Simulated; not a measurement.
**C$_{2}$H$_{8}$GeS (SMILES [CH3][GeH]([CH3])[SH]): density, localisation and related maps**

Input file:

```
crystal:
  periodic: [false, false, false]
  atoms:
    - {symbol: C, position_ang: [-0.728217, 1.016250, -1.291494]}
    - {symbol: Ge, position_ang: [-0.449888, -0.140892, 0.249948]}
    - {symbol: C, position_ang: [1.348557, 0.035014, 0.983959]}
    - {symbol: S, position_ang: [-0.753899, -2.216458, -0.527693]}
    - {symbol: H, position_ang: [-1.734048, 0.883701, -1.690765]}
    - {symbol: H, position_ang: [-0.600755, 2.060884, -1.002124]}
    - {symbol: H, position_ang: [-0.004745, 0.778562, -2.072672]}
    - {symbol: H, position_ang: [-1.501156, 0.132932, 1.347149]}
    - {symbol: H, position_ang: [1.510128, 1.052405, 1.346657]}
    - {symbol: H, position_ang: [1.490941, -0.657088, 1.814733]}
    - {symbol: H, position_ang: [2.085706, -0.189284, 0.212073]}
    - {symbol: H, position_ang: [-0.585625, -2.811226, 0.664329]}
basis:
  gaussian: {orbitals: def2-TZVPP}
hamiltonian: {xc: pbe0, dispersion: d4}
output: {orbitals: {seedname: orbitals}}
```

Command:

```sh
dft run in.yaml --threads 4 --pin off --events-out ev --progress --plain --max-ram 10444MiB
```

Geometry: PBE0-D4/def2-TZVP.

Theory: RKS PBE0-D4/def2-TZVPP.

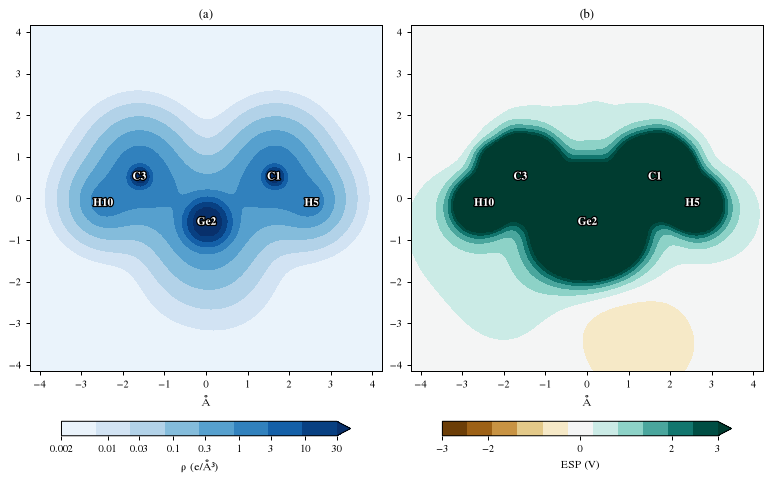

Figure 1. (a) total electron density; (b) electrostatic potential on the plane of atoms C1, Ge2 and C3.

What do the fields say about this system?

The plane passes through C, Ge and H nuclei.
C–Ge (1.95 Å): ρ is about 0.89 e/Å³ halfway.
C–H (1.09 Å): the density is about 2 e/Å³ at the midpoint.
In this plane, outside the dense part of the molecule, the potential is most negative (−0.5 V) near S4, which lies off the plane.

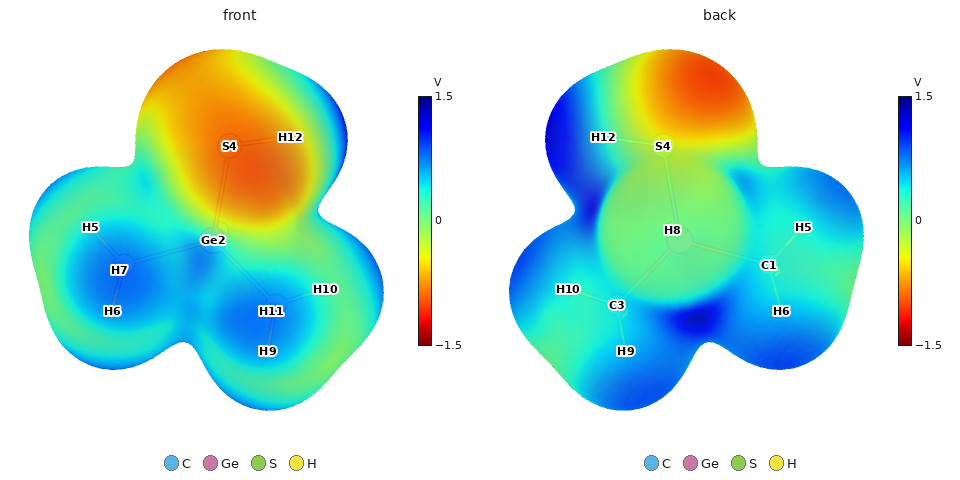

Figure 2. The molecular electrostatic potential painted on the density surface at 0.002 e/bohr³, seen from the front and from behind; red is negative and blue positive.

Which sites attract a positive test charge, and which a negative one?

A positive charge is drawn to the negative regions and a negative charge to the positive ones. The most negative region (about −1.0 V, or −23 kcal/mol for a unit charge) lies over S4, the most positive (about +1.2 V, or +28 kcal/mol for a unit charge) over Ge2 and H12.

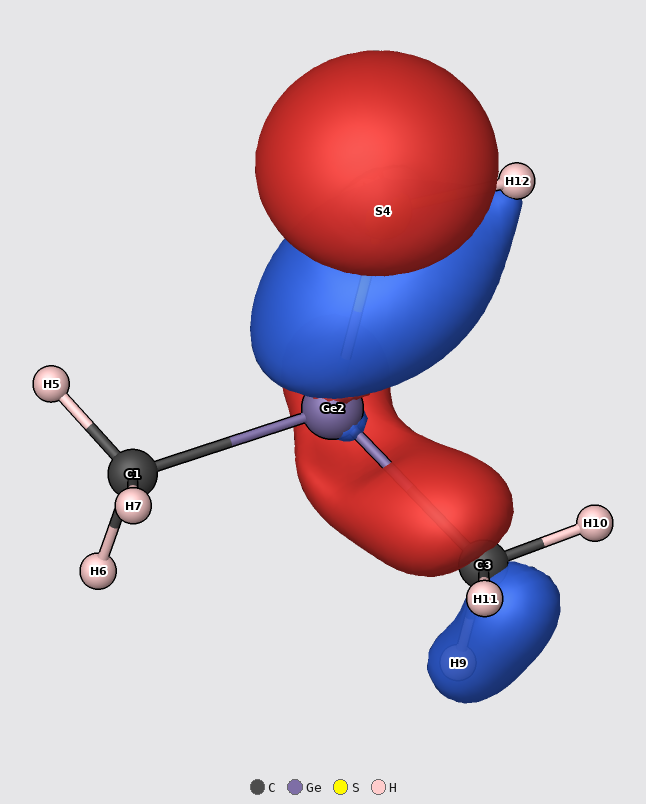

Figure 3. The HOMO−1 at ±0.15 Å⁻³ᐟ² (red and blue are the two phases), seen across its widest extent.

Where does this orbital lie, and at what energy?

By Hirshfeld shares it lies mainly on S4 (about 55 %), Ge2 (about 20 %) and C3 (about 10 %). Its energy is −8.55 eV.

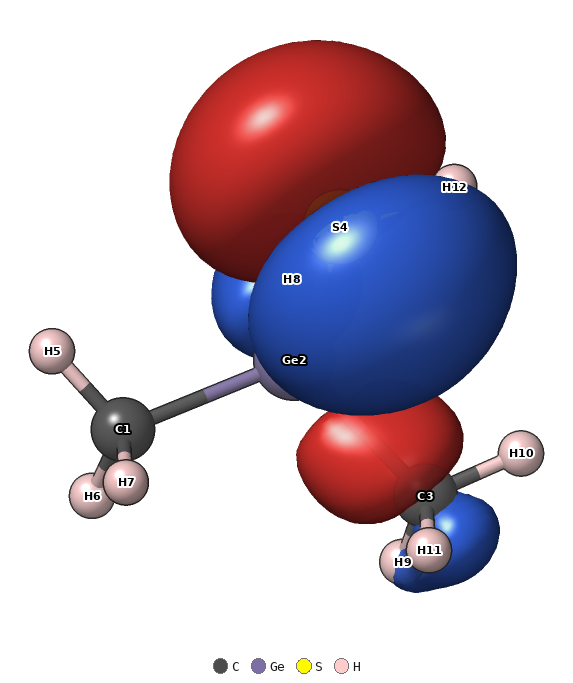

Figure 4. The HOMO at ±0.08 Å⁻³ᐟ² (red and blue are the two phases), seen at a tilt.

What is the character of this orbital?

It lies mainly on S4 (about 80 %) and Ge2 (about 10 %); largely a lone pair of S4. Its energy is −7.00 eV.

Run time: the PBE0-D4/def2-TZVPP single point behind this (12 atoms in its input) took 2.5 s of wall time on 4 threads of Intel Xeon 6975P-C. The host was shared with other jobs. The program was a development build.
